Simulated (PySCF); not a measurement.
C2H7BCl4Si2 (SMILES [SiH3][C@H]([SiH2]B(Cl)Cl)C(Cl)Cl)

The calculation's input:

```
{"job": {"kind": "nmr", "xc": "PBE0", "basis": "pcSseg-1"}, "charge": 0, "multiplicity": 1}
Si    -1.421425     1.069999    -1.090965
C     -0.840643    -0.006878     0.382849
Si     0.809393     0.588521     1.181262
B      2.362265     0.002830     0.086863
Cl     2.850081     0.900482    -1.304315
Cl     3.359439    -1.322865     0.542193
C     -0.751904    -1.444773    -0.029840
Cl    -0.153035    -2.472875     1.304578
Cl     0.359324    -1.637667    -1.409988
H     -2.488880     0.340600    -1.781058
H     -1.949340     2.307180    -0.520651
H     -0.322162     1.346310    -2.007683
H     -1.610687     0.048782     1.155908
H      0.826544     0.108990     2.569438
H      0.670728     2.051240     1.254092
H     -1.707296    -1.870932    -0.344096
```

Launched as:

```sh
OMP_NUM_THREADS=1 python probes_run.py task.json out
```

Geometry: GFN2-xTB.

Method: PySCF, PBE0/pcSseg-1, SCF density, gas phase, non-relativistic.

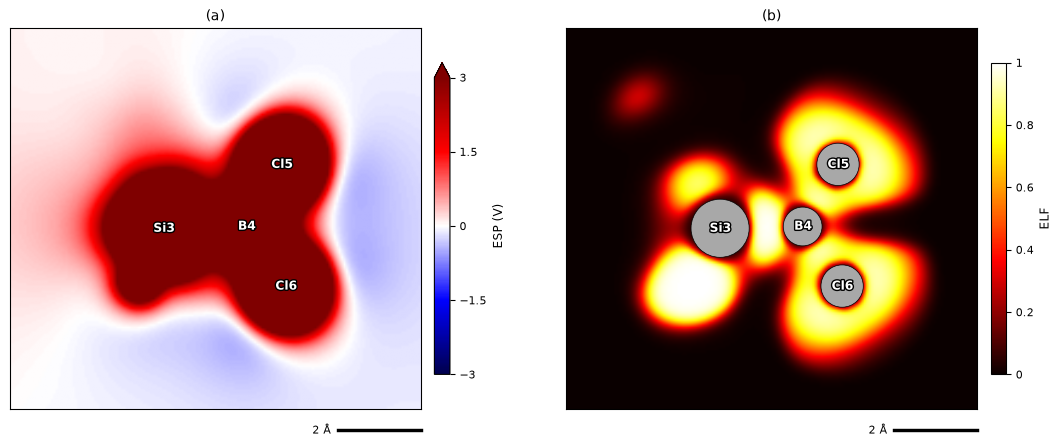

Figure 1. (a) electrostatic potential; (b) electron localisation function on the plane of atoms Si3, B4 and Cl6. Grey discs cover the atomic cores in the ELF map.

Interpret the plot.

Answer. The section cuts through Si, B and Cl sites.
B–Cl (1.72 Å): the ELF peaks at about 0.90 between the atoms: a polar covalent bond.
Si–B (1.99 Å): the ELF peaks at about 1 between the atoms (a shared electron pair).
The ELF also peaks beside Cl6 and Cl5, away from the bonds: lone-pair regions.
In this plane, outside the dense part of the molecule, the potential is most negative (−0.5 V) near Cl6.

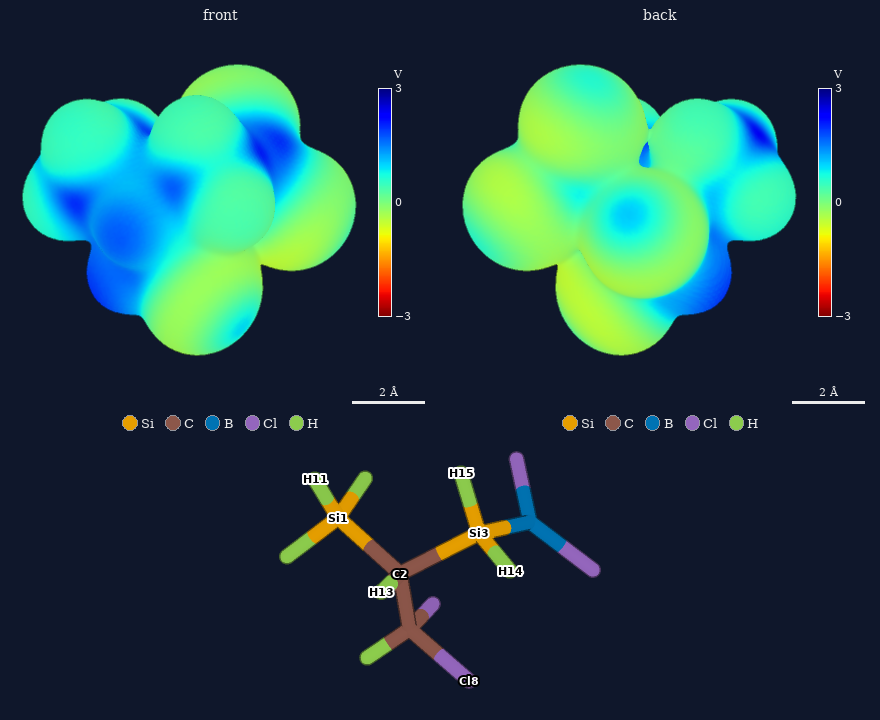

Figure 2. The molecular electrostatic potential painted on the density surface at 0.004 e/bohr³, seen from the front and from behind; red is negative and blue positive. The bare structure is drawn below in the same view.

Which sites attract a positive test charge, and which a negative one?

Answer. A positive charge is drawn to the negative regions and a negative charge to the positive ones. The most negative region (about −0.5 V, or −12 kcal/mol for a unit charge) lies over Cl6 and Cl8, the most positive (about +2.0 V, or +46 kcal/mol for a unit charge) over Si1, Si3 and H16. Cl5 shows a σ-hole: about +0.6 V, or +14 kcal/mol for a unit charge at the tip opposite its bond, against about 0.0 V on its flanks. Cl6 shows a σ-hole: about +0.6 V, or +14 kcal/mol for a unit charge at the tip opposite its bond, against about −0.2 V on its flanks. Cl8 shows a σ-hole: about +0.9 V, or +21 kcal/mol for a unit charge at the tip opposite its bond, against about −0.2 V on its flanks. Cl9 shows a σ-hole: about +1.0 V, or +23 kcal/mol for a unit charge at the tip opposite its bond, against about 0.0 V on its flanks.

How polar is the molecule by this calculation?

Answer. Its dipole moment is 2.36 D.

The PBE0/pcSseg-1 NMR shielding run behind this (16 atoms in its input) took 2.7 min (wall time) on one thread of Intel Xeon at 2.5 GHz, with a peak memory of 1 GiB. The host was shared with other jobs.
